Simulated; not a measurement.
# One shape, several levels: doublet [SiH4O2]+

We compute a comparison of 6 runs (UB3LYP/6-31G*, U-wB97M-V/def2-SVPD, U-wB97X/def2-SVPD, UBHLYP/def2-SVPD, UPBE0/def2-SVPD, UMP2/def2-SVPD) of doublet [SiH4O2]+. 

The calculation is run with an electronic-structure code.

38 further runs of the same task are left out: 38 set aside as unsound or not needed.

## Step 1: The structure to begin with

[SiH4O2]+ has 7 atoms, charge +1, and is taken as a doublet. As SMILES of the parent species, `O[SiH2]O`. The shape is that of a PBE0-D4/def2-TZVP optimisation. This is one conformer, not always the lowest. That shape belongs to the parent species and isn't relaxed for this state.

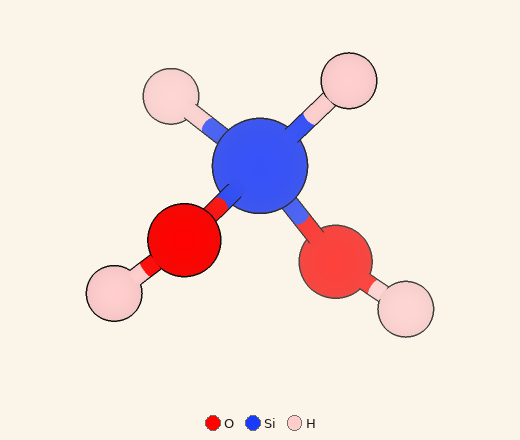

The structure, seen from a chosen angle (oxygen red, silicon blue, hydrogen pink).

## Step 2: A single-point energy at UB3LYP/6-31G(d) (Cartesian functions) (run 1)

run.yaml

```yaml
crystal:
  periodic: [false, false, false]
  atoms:
    - symbol: O
      position_ang: [-1.385150, -0.243860, -0.354380]
    - symbol: Si
      position_ang: [0.051410, 0.422210, 0.079240]
    - symbol: O
      position_ang: [1.274030, -0.668570, 0.183160]
    - symbol: H
      position_ang: [-1.456660, -0.615580, -1.234790]
    - symbol: H
      position_ang: [0.526670, 1.393040, -0.933360]
    - symbol: H
      position_ang: [-0.229300, 1.048860, 1.391580]
    - symbol: H
      position_ang: [1.219010, -1.336090, 0.868560]
basis:
  gaussian:
    orbitals: "6-31G*"
total_charge: 1
magnetization:
  spin_polarized: true
  initial_magnetization: 1
hamiltonian:
  xc: {name: B3LYP}
accuracy: high
output: {orbitals: {seedname: orbitals}}
```

Command:

```
$ dft run run.yaml --threads 1 --pin off --max-ram 3480MiB --events-out events.jsonl --progress --plain --runs-dir runs
```

What it wrote:

```text
Warning: RAYON_NUM_THREADS=1 ignored (pool sized by the plan → 1); use --threads N
Functional definition: B3LYP
  name "B3LYP"
  parameter a0 = 0.2
  parameter ax = 0.72
  parameter ac = 0.81
  exchange = (1 - a0 - ax)*slater_x + ax*b88_x + a0*exact_x
  correlation = (1 - ac)*vwn_rpa_c + ac*lyp_c
1213 factors; integrals over basis functions are off by at most 3.0e-9 eV
mean field evaluation 1: about -12007.1694 eV, gradient 7.5e1 eV
mean field evaluation 2: about -11930.0150 eV, gradient 1.5e2 eV
mean field evaluation 4: about -12026.9199 eV, gradient 1.1e1 eV
mean field evaluation 8: about -12027.6129 eV, gradient 8.2e-1 eV
mean field evaluation 16: about -12027.6223 eV, gradient 2.0e-3 eV
mean field evaluation 32: about -12027.6223 eV, gradient 5.3e-8 eV
mean field -12027.62226157 eV, -442.0069654975 hartree, gradient 5.4e-8 eV, S^2 0.757531; 4 other end points of the search recorded, 0 dependent functions left out
reference -12027.62229512 eV, -442.0069667305 hartree; 17, 16 occupied and 40, 41 virtual orbitals, 1213 factors
Total energy: -12027.62229512 eV, -442.0069667305 hartree
```

Wall time 4.8 s (1 thread of Intel Xeon 6975P-C (Granite Rapids), shared host); peak memory 0.23 GiB.

## Step 3: The energy at U-wB97M-V/def2-SVPD (run 2)

in.yaml

```yaml
crystal:
  periodic: [false, false, false]
  atoms:
    - {symbol: O, position_ang: [-1.385150, -0.243860, -0.354380]}
    - {symbol: Si, position_ang: [0.051410, 0.422210, 0.079240]}
    - {symbol: O, position_ang: [1.274030, -0.668570, 0.183160]}
    - {symbol: H, position_ang: [-1.456660, -0.615580, -1.234790]}
    - {symbol: H, position_ang: [0.526670, 1.393040, -0.933360]}
    - {symbol: H, position_ang: [-0.229300, 1.048860, 1.391580]}
    - {symbol: H, position_ang: [1.219010, -1.336090, 0.868560]}
basis:
  gaussian: {orbitals: def2-SVPD}
total_charge: 1
magnetization: {spin_polarized: true, initial_magnetization: 1}
hamiltonian: {xc: {name: wB97M-V}}
accuracy: high
output: {orbitals: {seedname: orbitals}}
```

Command:

```
$ dft run in.yaml --threads 1 --pin off --max-ram 3480MiB --events-out events.jsonl --progress --plain --runs-dir runs
```

What it wrote (excerpt; [...] marks lines left out):

```text
Warning: RAYON_NUM_THREADS=1 ignored (pool sized by the plan → 1); use --threads N
Functional definition: wB97M-V
  name "wB97M-V"
[...]
  gx(w, u) = 1 - cx + cx01*u + cx10*w
  gss(w, u) = css00 + css04*u^4 + css10*w + css20*w^2 + css43*w^4*u^3
  gos(w, u) = cos00 + cos10*w + (cos20 + cos21*u)*w^2 + (cos60 + cos61*u)*w^6
[...]
      + integral(e_c_pw_mod_opposite_spin*gos(b97_w_opposite, b97_u_opposite)) + vv10(b, c)
1994 factors; integrals over basis functions are off by at most 3.4e-9 eV
431 factors; integrals over basis functions are off by at most 2.0e-9 eV
[...]
mean field -12020.29171003 eV, -441.7375726974 hartree, gradient 8.2e-8 eV, S^2 0.759122; 4 other end points of the search recorded, 0 dependent functions left out
reference -12020.29171532 eV, -441.7375728918 hartree; 17, 16 occupied and 85, 86 virtual orbitals, 1994 factors
Total energy: -12020.29171532 eV, -441.7375728918 hartree
```

Wall time 62 s (1 thread of Intel Xeon 6975P-C (Granite Rapids), shared host); peak memory 0.96 GiB.

Runs 3 to 5 aren't shown in full; the table further down has their settings and results.

## Step 4: A single-point energy at UMP2/def2-SVPD (run 6)

job.yaml

```yaml
crystal:
  periodic: [false, false, false]
  atoms:
    - {symbol: O, position_ang: [-1.385150, -0.243860, -0.354380]}
    - {symbol: Si, position_ang: [0.051410, 0.422210, 0.079240]}
    - {symbol: O, position_ang: [1.274030, -0.668570, 0.183160]}
    - {symbol: H, position_ang: [-1.456660, -0.615580, -1.234790]}
    - {symbol: H, position_ang: [0.526670, 1.393040, -0.933360]}
    - {symbol: H, position_ang: [-0.229300, 1.048860, 1.391580]}
    - {symbol: H, position_ang: [1.219010, -1.336090, 0.868560]}
basis:
  gaussian:
    orbitals: def2-SVPD
accuracy: high
total_charge: 1
correlation:
  method: mp2
  frozen_orbitals: {H: 0, O: 1, Si: 5}
magnetization:
  spin_polarized: true
  initial_magnetization: 1
```

Command:

```
$ dft run job.yaml --threads 1 --pin off --max-ram 3480MiB --events-out events.jsonl --progress --plain --runs-dir runs
```

What it wrote (excerpt; [...] marks lines left out):

```text
Warning: RAYON_NUM_THREADS=1 ignored (pool sized by the plan → 1); use --threads N
Functional definition: HF
  name "HF"
[...]
1994 factors; integrals over basis functions are off by at most 3.4e-9 eV
[...]
mean field -11985.94854266 eV, -440.4754845752 hartree, gradient 3.4e-8 eV, S^2 0.759906; 11 other end points of the search recorded, 0 dependent functions left out
7 core orbitals not correlated: weight in the atoms' cores, before any rotation towards them, 1.000 or more for the frozen orbitals, at most 0.000 for the correlated occupied ones
reference -11985.94854266 eV, -440.4754845752 hartree; 10, 9 occupied and 85, 86 virtual orbitals, 1994 factors
second order -12.12685779 eV of doubles, -0.00000000 eV of singles
Total energy: -11998.07540046 eV, -440.9211383792 hartree
```

Run time: 9.9 s. Hardware: 1 thread of Intel Xeon 6975P-C (Granite Rapids), shared host; peak memory 0.34 GiB.

## Step 5: All runs side by side

```csv
run,level,Cartesian functions,frozen core orbitals,energy (Eh),HOMO energy (eV),LUMO energy (eV),⟨S²⟩,wall time
1,UB3LYP/6-31G* (Cartesian functions),yes,–,-442.006967,-15.59,-13.83,0.758,4.8 s
2,U-wB97M-V/def2-SVPD,no,–,-441.737573,-18.19,-11.98,0.759,62 s
3,U-wB97X/def2-SVPD,no,–,-441.763087,-18.20,-11.96,0.761,44 s
4,UBHLYP/def2-SVPD,no,–,-441.730232,-16.97,-13.13,0.770,12 s
5,UPBE0/def2-SVPD,no,–,-441.533311,-15.91,-13.76,0.760,13 s
6,UMP2/def2-SVPD,no,7,-440.921138,–,–,0.760,9.9 s
```

## Step 6: What came out

| quantity | value |
| --- | --- |
| run 6: total energy | -440.92114 Eh |
| run 6: correlation energy (7 core orbitals frozen) | -445.7 mEh |
| run 6: ⟨S²⟩ of the reference determinant | 0.760 |

**Reading.** Totals of different functionals can't be ranked against each other. All runs together took 2.4 min, the longest 62 s.
